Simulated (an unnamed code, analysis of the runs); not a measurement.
# linear Fe chain: one bond drawn out, part 3 of 5

Wanted: the passage from contact to tunnelling in a linear Fe chain.

unnamed code; DFT RPBE, plane waves, PAW; relaxation of a chain's period (the session's first sound run).

So far, conductance of the junction (G₀): step 4 (the open system, stretch of the bond -0.2 Å) 2.42.

## (5) The open system, stretch of the bond 0.3 Å

Level of this step: DFT RPBE, plane waves, PAW; transmission of a junction in a chain (unnamed code).

The bond is now opened by 0.3 Å, the other bonds kept.

The cell differs from the one that the last finished run ended in (c 27.713 → 28.213 Å).

The input, input.yaml:

```yaml
crystal:
  lattice:
    - [7.5, 0.0, 0.0]
    - [0.0, 7.5, 0.0]
    - [0.0, 0.0, 28.2133894568]
  atoms:
    - { symbol: Fe, position: [0.5, 0.5, 0.0], spin: 3.05 }
    - { symbol: Fe, position: [0.5, 0.5, 0.082447229], spin: 3.05 }
    - { symbol: Fe, position: [0.5, 0.5, 0.164894458], spin: 3.05 }
    - { symbol: Fe, position: [0.5, 0.5, 0.247341688], spin: 3.05 }
    - { symbol: Fe, position: [0.5, 0.5, 0.329788917], spin: 3.05 }
    - { symbol: Fe, position: [0.5, 0.5, 0.412236146], spin: 3.05 }
    - { symbol: Fe, position: [0.5, 0.5, 0.505316625], spin: 3.05 }
    - { symbol: Fe, position: [0.5, 0.5, 0.587763854], spin: 3.05 }
    - { symbol: Fe, position: [0.5, 0.5, 0.670211083], spin: 3.05 }
    - { symbol: Fe, position: [0.5, 0.5, 0.752658312], spin: 3.05 }
    - { symbol: Fe, position: [0.5, 0.5, 0.835105542], spin: 3.05 }
    - { symbol: Fe, position: [0.5, 0.5, 0.917552771], spin: 3.05 }
magnetization:
  spin_polarized: true
kpoints:
  mp_grid: { grid: [1, 1, 5] }
scf:
  occupations: { method: fermi_dirac, width: 0.05 }
hamiltonian:
  xc: rpbe
output:
  transmission:
    e_range: [-2, 2]
    de: 0.035
    kmesh: [1, 1]
    reduced_basis: true
    leads: [[11, 0]]
  dos: { projected: true, e_range: [-4, 3] }
  write_potential: true
  write_density: true
  volumetric_format: npy
```

On the command line:

```
> dft run input.yaml --threads 4 --pin off --max-ram 8192MiB --backend cpu --events-out ev --progress --plain --runs-dir out
```

Numbers of over 12 decimals in the logs are rounded to 6 here.

The log of the run:

```text
[...]
Crystal: 12 atoms, lattice volume = 1587.003 Å³
Basis set: ecut = 420 eV, 31071 PW (Γ)
Bands: 138, of which v1, the nominal top of the filled ones, is band 96 counted from 1 (95 counted from 0)
Symmetry: 16 space group operations
[...]
k-points: 3 of 5
[...]
Starting moments: Σ|m| = 36.6 μB on 12 of 12 sites
[...]
SCF iter   1: F=—  HF=-53779.739797 eV  |F-HF|=—  |Δ(HF+E_count)|=         —  Δρ=3.00e-2 (↑3.00e-2 ↓1.96e-2)  dr2=1.75e1  dr2_m=5.92e0  M=41.575 μB ∫|m|=41.706 μB  β_m=0.30  ethr=3.10e-3  ⟨swp⟩=8.2  Hψ=3357  notcnv=0  defer=19
[...]
SCF iter  17: F=-53788.777263 eV  HF=-53788.777263 eV  |F-HF|=7.73e-8  |Δ(HF+E_count)|=   8.69e-9  Δρ=2.01e-6 (↑2.98e-7 ↓2.01e-6)  dr2=8.48e-8  dr2_m=1.36e-8  M=40.376 μB ∫|m|=40.705 μB  ethr=1.99e-11  ⟨swp⟩=12.5  Hψ=3899  notcnv=0
SCF 1 converged in 17 iterations: F = -53788.777263 eV  dr2 = 8.48e-8
[...]
transmission: 70 of 420 steps passed
transmission: 105 of 420 steps passed
[...]
transmission: 420 of 420 steps passed
Symmetry: 4 space group operations
[...]
Starting moments: Σ|m| = 36.6 μB on 12 of 12 sites; this step starts from the density that it was given
[...]
SCF iter  11: F=-53788.789756 eV  HF=-53788.789756 eV  |F-HF|=1.59e-8  |Δ(HF+E_count)|=  7.28e-12  Δρ=4.85e-7 (↑2.25e-8 ↓4.85e-7)  dr2=1.64e-8  dr2_m=8.32e-10  M=40.385 μB ∫|m|=40.736 μB  ethr=8.66e-12  ⟨swp⟩=1.0  Hψ=1680  notcnv=0
SCF 2 converged in 11 iterations: F = -53788.789756 eV  dr2 = 1.64e-8
[...]
SCF iter   2: F=-53788.789756 eV  HF=-53788.789756 eV  |F-HF|=1.59e-8  |Δ(HF+E_count)|=  3.64e-11  Δρ=4.52e-7 (↑7.37e-8 ↓4.52e-7)  dr2=1.64e-8  dr2_m=5.33e-10  M=40.385 μB ∫|m|=40.736 μB  ethr=8.17e-12  ⟨swp⟩=8.2  Hψ=1663  notcnv=0
SCF 3 converged in 2 iterations: F = -53788.789756 eV  dr2 = 1.64e-8
transmission: 70 of 420 steps passed
transmission: 105 of 420 steps passed
[...]
transmission: 420 of 420 steps passed
Symmetry: 2 space group operations
[...]
SCF iter   4: F=—  HF=-53788.796545 eV  |F-HF|=—  |Δ(HF+E_count)|=   3.54e-1  Δρ=2.60e-3 (↑1.33e-4 ↓2.60e-3)  dr2=3.78e-1  dr2_m=2.30e-2  M=40.387 μB ∫|m|=40.747 μB  ethr=9.10e-7  ⟨swp⟩=1.2  Hψ=2715  notcnv=0
an SCF along what the orbitals of the run's state read of its open shells (or to have them read: on a GPU, or by another smearing), with 14 of the crystal's symmetry operations given up, reached no lower state that the run goes on to. This is no proof of a minimum
[...]
SCF iter   4: F=—  HF=-53788.790953 eV  |F-HF|=—  |Δ(HF+E_count)|=   9.27e-4  Δρ=5.66e-5 (↑3.46e-5 ↓5.66e-5)  dr2=1.27e-4  dr2_m=1.12e-5  M=40.390 μB ∫|m|=40.749 μB  ethr=5.21e-7  ⟨swp⟩=1.0  Hψ=2301  notcnv=0
this SCF's setup event announced max_iter 4: a cap that the engine derives, which gives way to 166 iterations because this look along open shells stands lower than the state that it set out from. From here on the SCF can send more iterations than it announced.
SCF iter   5: F=—  HF=-53788.791169 eV  |F-HF|=—  |Δ(HF+E_count)|=   2.16e-4  Δρ=3.82e-5 (↑1.86e-5 ↓3.82e-5)  dr2=9.68e-5  dr2_m=4.81e-6  M=40.389 μB ∫|m|=40.750 μB  ethr=8.65e-8  ⟨swp⟩=1.0  Hψ=2300  notcnv=0
[...]
SCF iter  14: F=-53788.791195 eV  HF=-53788.791195 eV  |F-HF|=8.13e-9  |Δ(HF+E_count)|=  1.46e-11  Δρ=4.26e-7 (↑8.35e-8 ↓4.26e-7)  dr2=8.47e-9  dr2_m=5.16e-10  M=40.390 μB ∫|m|=40.750 μB  ethr=4.40e-12  ⟨swp⟩=1.0  Hψ=2134  notcnv=0
SCF 4 converged in 14 iterations: F = -53788.791195 eV  dr2 = 8.47e-9
[...]
SCF iter   2: F=-53788.791195 eV  HF=-53788.791195 eV  |F-HF|=6.71e-9  |Δ(HF+E_count)|=  1.46e-11  Δρ=3.59e-7 (↑8.48e-8 ↓3.59e-7)  dr2=6.96e-9  dr2_m=3.01e-10  M=40.390 μB ∫|m|=40.750 μB  ethr=4.41e-12  ⟨swp⟩=9.7  Hψ=1787  notcnv=0
SCF 5 converged in 2 iterations: F = -53788.791195 eV  dr2 = 6.96e-9
transmission: 70 of 420 steps passed
transmission: 105 of 420 steps passed
[...]
transmission: 420 of 420 steps passed
Symmetry: 1 space group operations
k-points: 3 of 5 (time reversal used)
[...]
SCF iter   4: F=—  HF=-53788.791029 eV  |F-HF|=—  |Δ(HF+E_count)|=   5.18e-3  Δρ=4.12e-4 (↑3.31e-5 ↓4.12e-4)  dr2=1.10e-2  dr2_m=6.06e-4  M=40.390 μB ∫|m|=40.750 μB  ethr=5.21e-7  ⟨swp⟩=1.0  Hψ=2390  notcnv=0
[...]
SCF converged after 2 iterations
Stability not told: the SCF's own minimisation came to no verdict on its close; the lowest value that the minimisation read is 3.8e-2 (residual 6.2e-2): no lower mode is shown, and none is ruled out
Magnetization: 40.3896 μB (116.1948 up, 75.8052 down)
Absolute magnetization: 40.7502 μB (∫|ρ↑−ρ↓|, with the PAW one-centre terms)
[...]
Per-site moments (μB) at R_I (Å): [(3.036065, 0.959523), (3.029715, 0.959523), (3.047507, 0.959523), (3.029991, 0.959523), (3.041640, 0.959523), (3.080426, 0.959523), (3.080426, 0.959523), (3.041640, 0.959523), (3.029991, 0.959523), (3.047507, 0.959523), (3.029715, 0.959523), (3.036065, 0.959523)]
Free energy (F): -53788.791195 eV
[...]
Internal energy: -53788.595711 eV  (E = F + TS)
E sigma→0 (E₀):  -53788.693453 eV
Entropy (-TS):   -0.195484 eV (-16.290 meV/atom)
Fermi energy:    -1.746239 eV
[...]
--- Band table (eV; the first three rows and the last of 6) ---
  k-point 0 ↑: bands = [... 92 lower, -4.2741, -4.2625, -4.2429, -4.2162, -3.9153, -3.9123, -3.8257, -3.8079, ... 38 higher]
  k-point 1 ↑: bands = [... 92 lower, -4.2863, -4.2079, -4.2047, -4.1592, -3.9953, -3.8924, -3.8743, -3.8722, ... 38 higher]
  k-point 2 ↑: bands = [... 92 lower, -4.1800, -4.1441, -4.1179, -4.0717, -4.0549, -3.9862, -3.9667, -3.9555, ... 38 higher]
  k-point 2 ↓: bands = [... 92 lower, -1.1940, -1.1718, -1.1593, -1.1447, -1.0515, -1.0459, -1.0136, -0.9447, ... 38 higher]
--- Transmission ---
  basis      : 497 plane waves across, 35 finite elements along
  points     : 1, standing for a mesh of 1 x 1
[...]
filled         : 26.4 meV over the level at which it is neutral
    channels       : 1.000000e0 up, 5.000000e0 down
[...]
junction   : crystal 0 to crystal 0, -0.47 to 25.42 Å
    transmission   : 9.972348e-1 up, 1.426369e0 down
[...]
conductance    : 1.6730e14 S/m² at 300 K (1.6721e14 on every other energy)
[...]
resistance     : 3.9822e-5 Ω µm² beyond half of each lead's own
```

Elapsed: 30 min, on 4 threads of Arm Neoverse V1, shared host; peak memory 5.4 GiB.

This step gave:

| Item | Value |
| --- | --- |
| energy at zero smearing | -53788.6935 eV |
| total moment | 40.39 μB |
| absolute moment | 40.75 μB |
| transmission at the energy nearest the Fermi level, spin up | 0.9972 |
| transmission at the energy nearest the Fermi level, spin down | 1.426 |
| step of the lead's Hamiltonian | 8.3 meV |
| conductance of the lead as this run defines it | 2.788 G₀ |
| conductance of the junction | 1.215 G₀ |

The transmission by energy, zero at the Fermi level:

| energy (eV) | spin up | spin down |
| --- | --- | --- |
| -2.000 | 2.63 | 0.935 |
| -1.790 | 2.60 | 0.941 |
| -1.650 | 2.69 | 0.948 |
| -1.615 | 2.68 | 0.950 |
| -1.405 | 1.99 | 0.962 |
| -1.195 | 0.999 | 0.972 |
| -0.985 | 1.000 | 1.74 |
| -0.810 | 1.000 | 2.44 |
| -0.600 | 0.999 | 2.68 |
| -0.390 | 0.999 | 2.88 |
| -0.355 | 0.999 | 2.88 |
| -0.215 | 0.998 | 2.61 |
| -0.005 | 0.997 | 1.43 |
| 0.205 | 0.997 | 0.998 |
| 0.415 | 0.998 | 2.73 |
| 0.590 | 0.999 | 3.15 |
| 0.800 | 1.000 | 3.80 |
| 0.870 | 1.000 | 4.03 |
| 1.010 | 1.000 | 3.90 |
| 1.185 | 1.000 | 3.59 |
| 1.395 | 2.71 | 3.45 |
| 1.605 | 2.88 | 2.92 |
| 1.815 | 2.95 | 0.995 |

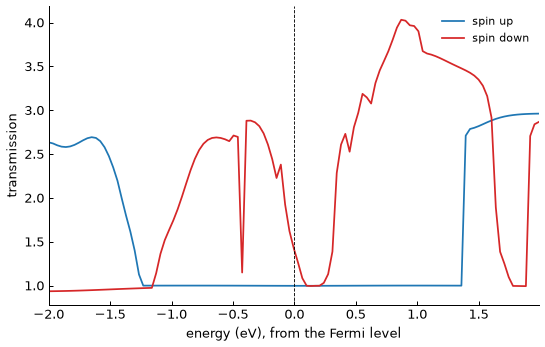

Transmission against energy.

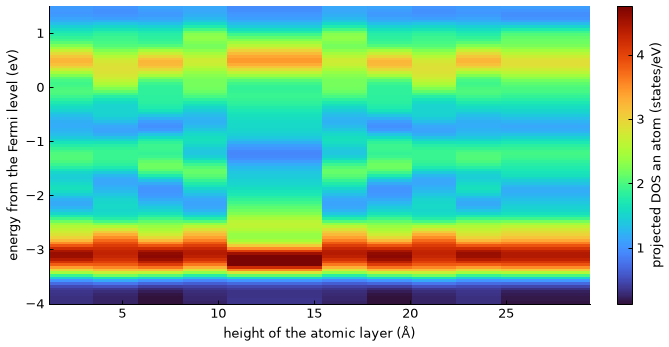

Projected DOS an atom over height of the atomic layer and energy from the Fermi level. Layers: Fe Fe Fe Fe Fe Fe Fe Fe Fe Fe Fe Fe (hydrogen named only where alone); broadened by a Gaussian of 0.15 eV, since few k-points sample the long cell.

Site moment by atom:

| atom | site moment (μB) |
| --- | --- |
| Fe1 | 3.04 |
| Fe2 | 3.03 |
| Fe3 | 3.05 |
| Fe4 | 3.03 |
| Fe5 | 3.04 |
| Fe6 | 3.08 |
| Fe7 | 3.08 |
| Fe8 | 3.04 |
| Fe9 | 3.03 |
| Fe10 | 3.05 |
| Fe11 | 3.03 |
| Fe12 | 3.04 |

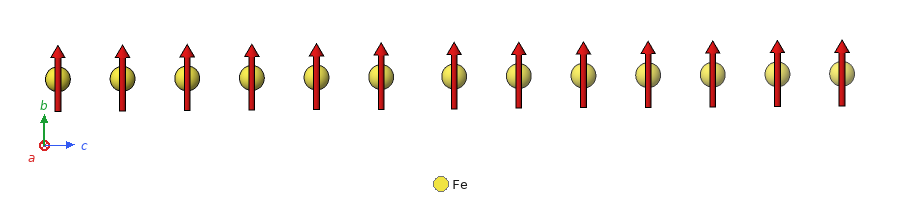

Site moment as arrows, the longest 3.08 μB. Up and down stand for the sign. Arrows give size and sign along the axis of quantisation, drawn up and down the page. Some periodic images of atoms are drawn too.

The conductance is 1.21 G₀, with 1 spin-up and 5 spin-down channels open in the lead. The conductance is 0.50 times that of the last run that gave one. The lead's Hamiltonian steps by 8.3 meV, which the program lets pass, though it counts in the error estimate. The largest term of the program's error estimate is 6 %.

## (6) Landauer integrals

This step: Landauer integrals over the computed T(E), interpolated linearly between its energies (analysis of the runs above).

Conductance and thermopower are moments of T(E) over the thermal window; sliding the window along E stands for a gate that leaves T(E) rigid.

This step gave:

| Property | Result |
| --- | --- |
| conductance at 300 K, interpolated from T(E) | 1.217 G₀ |
| thermopower at 300 K | 16.44 μV/K |
| Lorenz number over L0 | 1.029 |
| spin polarisation of the transmission | -16.90 % |

T(E) held rigid; rough near sharp steps of T(E). Table of conductance at 300 K by shift of the leads' level:

| shift of the leads' level (eV) | conductance at 300 K (G₀) |
| --- | --- |
| -1.6 | 1.80 |
| -1.4 | 1.46 |
| -1.2 | 1.01 |
| -1.0 | 1.35 |
| -0.8 | 1.73 |
| -0.6 | 1.84 |
| -0.4 | 1.70 |
| -0.2 | 1.76 |
| 0.0 | 1.22 |
| 0.2 | 1.02 |
| 0.4 | 1.76 |
| 0.6 | 2.07 |
| 0.8 | 2.40 |
| 1.0 | 2.43 |
| 1.2 | 2.29 |
| 1.4 | 2.84 |
| 1.6 | 2.77 |

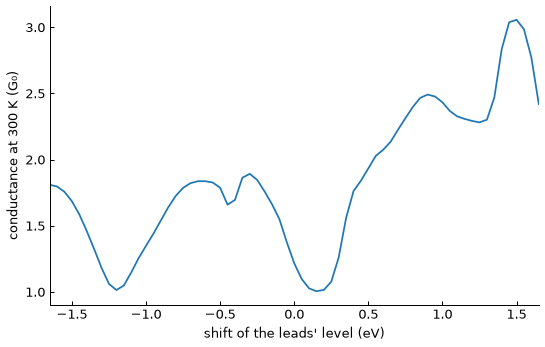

Conductance at 300 K, plotted against shift of the leads' level.

T(E) held rigid; rough near sharp steps of T(E). Thermopower at 300 K against shift of the leads' level:

| shift of the leads' level (eV) | thermopower at 300 K (μV/K) |
| --- | --- |
| -1.50 | 7.40 |
| -1.25 | 11.6 |
| -1.00 | -9.99 |
| -0.75 | -3.97 |
| -0.50 | 6.22 |
| -0.25 | 5.22 |
| 0.00 | 16.4 |
| 0.25 | -15.9 |
| 0.50 | -7.47 |
| 0.75 | -5.38 |
| 1.00 | 3.35 |
| 1.25 | -0.379 |
| 1.50 | 1.25 |

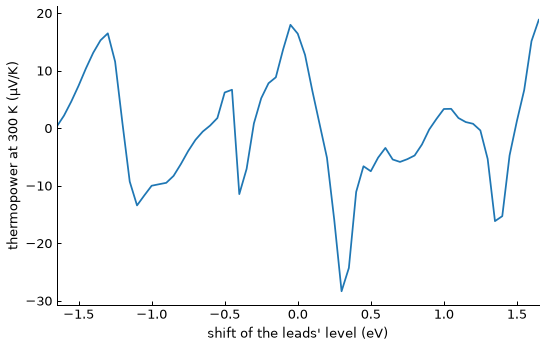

Thermopower at 300 K against shift of the leads' level.

The two levels move by half the bias each and T(E) is held rigid. Current from the zero-bias T(E) against bias:

| bias (V) | current from the zero-bias T(E) (μA) |
| --- | --- |
| 0.000 | 0 |
| 0.100 | 9.48 |
| 0.200 | 19.3 |
| 0.300 | 29.4 |
| 0.400 | 40.0 |
| 0.500 | 51.0 |
| 0.600 | 62.7 |
| 0.700 | 75.5 |
| 0.800 | 88.9 |
| 0.900 | 102 |
| 1.000 | 116 |
| 1.100 | 131 |
| 1.200 | 146 |
| 1.300 | 161 |
| 1.400 | 177 |
| 1.500 | 193 |
| 1.600 | 209 |
| 1.700 | 225 |
| 1.800 | 240 |
| 1.900 | 256 |
| 2.000 | 271 |

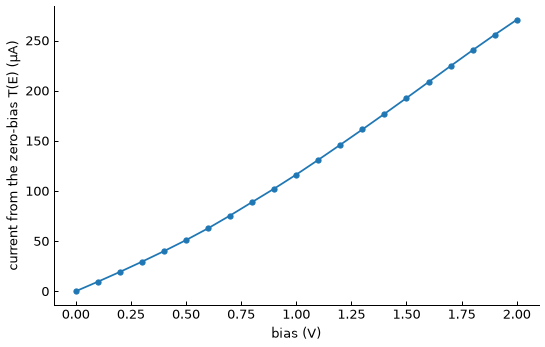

Current from the zero-bias T(E) against bias.

By hand, Mott's formula: S = −(π²k²T/3e) d ln T/dE, and π²k²T/3e = 7.33 μV/K × eV at 300 K. The computed T is 2.92 at -0.075 eV and 2.08 at +0.065 eV (both spins added), so d ln T/dE ≈ -2.42 per eV and S ≈ 17.7 μV/K, against 16.4 from the integrals.

The thermopower is 16.4 μV/K. The Lorenz ratio is 1.03, where the Wiedemann-Franz law gives 1. Moving the level by up to 0.1 eV either way gives 6.5 to 18 μV/K.

## (7) Transmission, stretch of the bond 0.7 Å

This step: DFT RPBE, plane waves, PAW; transmission of a junction in a chain (unnamed code).

The bond is now opened by 0.7 Å, the other bonds kept.

The cell differs from the one that the last finished run ended in (c 28.213 → 28.613 Å).

input.yaml, the sections that differ from step 5:

```yaml
crystal:
  lattice:
    - [7.5, 0.0, 0.0]
    - [0.0, 7.5, 0.0]
    - [0.0, 0.0, 28.6133894568]
  atoms:
    - { symbol: Fe, position: [0.5, 0.5, 0.0], spin: 3.05 }
    - { symbol: Fe, position: [0.5, 0.5, 0.081294661], spin: 3.05 }
    - { symbol: Fe, position: [0.5, 0.5, 0.162589321], spin: 3.05 }
    - { symbol: Fe, position: [0.5, 0.5, 0.243883982], spin: 3.05 }
    - { symbol: Fe, position: [0.5, 0.5, 0.325178643], spin: 3.05 }
    - { symbol: Fe, position: [0.5, 0.5, 0.406473304], spin: 3.05 }
    - { symbol: Fe, position: [0.5, 0.5, 0.512232036], spin: 3.05 }
    - { symbol: Fe, position: [0.5, 0.5, 0.593526696], spin: 3.05 }
    - { symbol: Fe, position: [0.5, 0.5, 0.674821357], spin: 3.05 }
    - { symbol: Fe, position: [0.5, 0.5, 0.756116018], spin: 3.05 }
    - { symbol: Fe, position: [0.5, 0.5, 0.837410679], spin: 3.05 }
    - { symbol: Fe, position: [0.5, 0.5, 0.918705339], spin: 3.05 }
# magnetization, kpoints, scf, hamiltonian, output: as in step 5
```

The log of the run:

```text
[...]
Crystal: 12 atoms, lattice volume = 1609.503 Å³
Basis set: ecut = 420 eV, 31471 PW (Γ)
Bands: 138, of which v1, the nominal top of the filled ones, is band 96 counted from 1 (95 counted from 0)
Symmetry: 16 space group operations
[...]
k-points: 3 of 5
[...]
Starting moments: Σ|m| = 36.6 μB on 12 of 12 sites
[...]
filled         : 25.2 meV over the level at which it is neutral
    channels       : 1.000000e0 up, 5.000000e0 down
[...]
junction   : crystal 0 to crystal 0, -0.47 to 25.82 Å
    transmission   : 9.517243e-1 up, 1.151878e0 down
[...]
conductance    : 1.4431e14 S/m² at 300 K (1.4482e14 on every other energy)
[...]
resistance     : 6.8004e-4 Ω µm² beyond half of each lead's own
[key lines of the parts left out:]
SCF converged after 3 iterations
Magnetization: 40.4191 μB (116.2096 up, 75.7904 down)
Free energy (F): -53788.572822 eV
Fermi energy:    -1.770760 eV
```

The job ended after 24 min (4 threads; peak memory 5.4 GiB; 1.6 h of CPU time).

The conductance is 1.05 G₀, with 1 spin-up and 5 spin-down channels open in the lead. The conductance is 0.86 times that of the last run that gave one. The lead's Hamiltonian steps by 17.4 meV, which the program lets pass, though it counts in the error estimate. The largest term of the program's error estimate is 16 %.

## (8) The open system, stretch of the bond 1.2 Å

The bond is now opened by 1.2 Å, the other bonds kept.

The cell differs from the one that the last finished run ended in (c 28.613 → 29.113 Å).

input.yaml, the sections that differ from step 7:

```yaml
crystal:
  lattice:
    - [7.5, 0.0, 0.0]
    - [0.0, 7.5, 0.0]
    - [0.0, 0.0, 29.1133894568]
  atoms:
    - { symbol: Fe, position: [0.5, 0.5, 0.0], spin: 3.05 }
    - { symbol: Fe, position: [0.5, 0.5, 0.079898488], spin: 3.05 }
    - { symbol: Fe, position: [0.5, 0.5, 0.159796975], spin: 3.05 }
    - { symbol: Fe, position: [0.5, 0.5, 0.239695463], spin: 3.05 }
    - { symbol: Fe, position: [0.5, 0.5, 0.319593951], spin: 3.05 }
    - { symbol: Fe, position: [0.5, 0.5, 0.399492438], spin: 3.05 }
    - { symbol: Fe, position: [0.5, 0.5, 0.520609074], spin: 3.05 }
    - { symbol: Fe, position: [0.5, 0.5, 0.600507562], spin: 3.05 }
    - { symbol: Fe, position: [0.5, 0.5, 0.680406049], spin: 3.05 }
    - { symbol: Fe, position: [0.5, 0.5, 0.760304537], spin: 3.05 }
    - { symbol: Fe, position: [0.5, 0.5, 0.840203025], spin: 3.05 }
    - { symbol: Fe, position: [0.5, 0.5, 0.920101512], spin: 3.05 }
# magnetization, kpoints, scf, hamiltonian, output: as in step 7
```

The log of the run:

```text
[...]
Crystal: 12 atoms, lattice volume = 1637.628 Å³
Basis set: ecut = 420 eV, 32033 PW (Γ)
Bands: 138, of which v1, the nominal top of the filled ones, is band 96 counted from 1 (95 counted from 0)
Symmetry: 16 space group operations
[...]
k-points: 3 of 5
[...]
Starting moments: Σ|m| = 36.6 μB on 12 of 12 sites
[...]
filled         : 31.0 meV over the level at which it is neutral
    channels       : 1.000000e0 up, 5.000000e0 down
[...]
junction   : crystal 0 to crystal 0, -0.47 to 26.32 Å
    transmission   : 7.800994e-1 up, 7.466529e-1 down
[...]
conductance    : 1.0655e14 S/m² at 300 K (1.0634e14 on every other energy)
[...]
resistance     : 3.2262e-3 Ω µm² beyond half of each lead's own
[key lines of the parts left out:]
SCF converged after 3 iterations
Magnetization: 40.4245 μB (116.2123 up, 75.7877 down)
Free energy (F): -53788.301800 eV
Fermi energy:    -1.801713 eV
```

Elapsed: 38 min, on 4 threads; peak memory 5.6 GiB; 2.5 h of CPU time.

Table of transmission by energy, zero at the Fermi level:

| energy (eV) | spin up | spin down |
| --- | --- | --- |
| -2.000 | 0.734 | 0.267 |
| -1.790 | 0.804 | 0.290 |
| -1.615 | 0.854 | 0.319 |
| -1.405 | 0.865 | 0.368 |
| -1.195 | 0.815 | 0.426 |
| -0.985 | 0.832 | 0.499 |
| -0.810 | 0.829 | 0.578 |
| -0.600 | 0.810 | 0.726 |
| -0.390 | 0.788 | 0.843 |
| -0.215 | 0.777 | 0.865 |
| -0.005 | 0.780 | 0.747 |
| 0.205 | 0.802 | 0.838 |
| 0.415 | 0.837 | 0.953 |
| 0.590 | 0.871 | 1.10 |
| 0.800 | 0.907 | 1.23 |
| 1.010 | 0.936 | 1.34 |
| 1.185 | 0.954 | 1.39 |
| 1.395 | 0.991 | 1.46 |
| 1.605 | 1.49 | 1.53 |
| 1.815 | 1.85 | 0.995 |

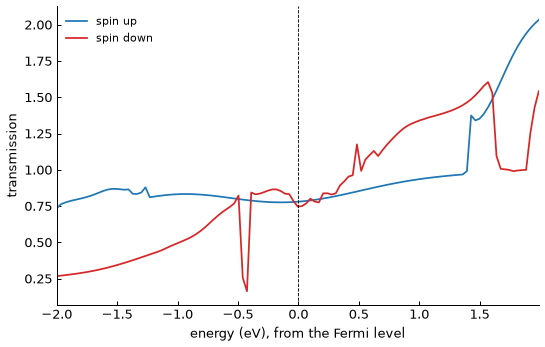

Transmission, plotted against energy.

The conductance is 0.774 G₀, with 1 spin-up and 5 spin-down channels open in the lead. The conductance is 0.74 times that of the last run that gave one. The lead's Hamiltonian steps by 20.8 meV, which the program lets pass, though it counts in the error estimate.

(Part 3 of 5 ends here.)

[Logs are printed without paths, hosts, clocks, repeated set-up lines and the standing remarks that a program may print on its own settings, such as how far it seeks lower states.]

[Hosts, paths, dates, database ids (printed as entryN), source tags and the programs' standing remarks are cut or masked in the printed files.]
